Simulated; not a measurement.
# AlH6NS: the cost of one run

Program: an electronic-structure code. Level of theory: RKS PBE0/def2-SVP. These are calculated values, not measurements.

## (1) The starting structure

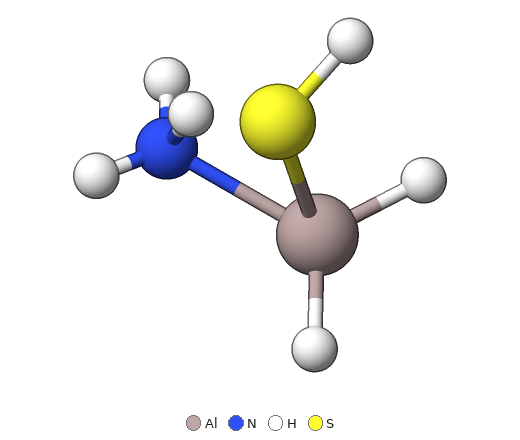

Start, viewed from a chosen angle; aluminium light grey, nitrogen blue, hydrogen white, sulfur yellow.

Coordinates:

```xyz
9

Al    0.0000    0.0000    0.0000
N     0.0000    0.0000    2.2700
H    -0.8770   -0.2713    2.8000
H     0.8770    0.2713    2.8000
H     1.3510    0.0000   -0.7800
H    -1.3510    0.0000   -0.7800
S    -0.3202    2.4082    0.8072
H    -1.6213    2.8314    0.5106
H    -0.1699    1.2777    2.0190
```

## (2) Pulling towards end A

Springs on the bonds that form and break draw the guess towards this end; the thresholds are loose.

input.yaml

```yaml
crystal:
  periodic: [false, false, false]
  atoms:
    - { symbol: Al, position_ang: [0.0, 0.0, 0.0] }
    - { symbol: "N", position_ang: [0.0, 0.0, 2.27] }
    - { symbol: H, position_ang: [-0.877, -0.2713, 2.8] }
    - { symbol: H, position_ang: [0.877, 0.2713, 2.8] }
    - { symbol: H, position_ang: [1.351, 0.0, -0.78] }
    - { symbol: H, position_ang: [-1.351, 0.0, -0.78] }
    - { symbol: S, position_ang: [-0.3202, 2.4082, 0.8072] }
    - { symbol: H, position_ang: [-1.6213, 2.8314, 0.5106] }
    - { symbol: H, position_ang: [-0.1699, 1.2777, 2.019] }
basis:
  gaussian: { orbitals: def2-SVP }
hamiltonian:
  xc: pbe0
relax:
  f_tol: 0.15
  max_steps: 25
  restrain:
    - { distance: [0, 6], at: 3.46, k: 30.0 }
    - { distance: [8, 1], at: 2.26, k: 30.0 }
    - { distance: [0, 1], at: 1.92, k: 30.0 }
    - { distance: [8, 6], at: 1.4, k: 30.0 }
output:
  orbitals: {}
```

On the command line:

```console
dft run input.yaml --threads 1 --pin off --max-ram 2048MiB --backend cpu --events-out ev --progress --plain --runs-dir out
```

Q: Estimate wall time and peak memory on 1 thread of Intel Xeon Platinum 8259CL at 2.50GHz (Skylake/Cascade Lake), shared host.

About 29 s, with a peak of 0.17 GiB.
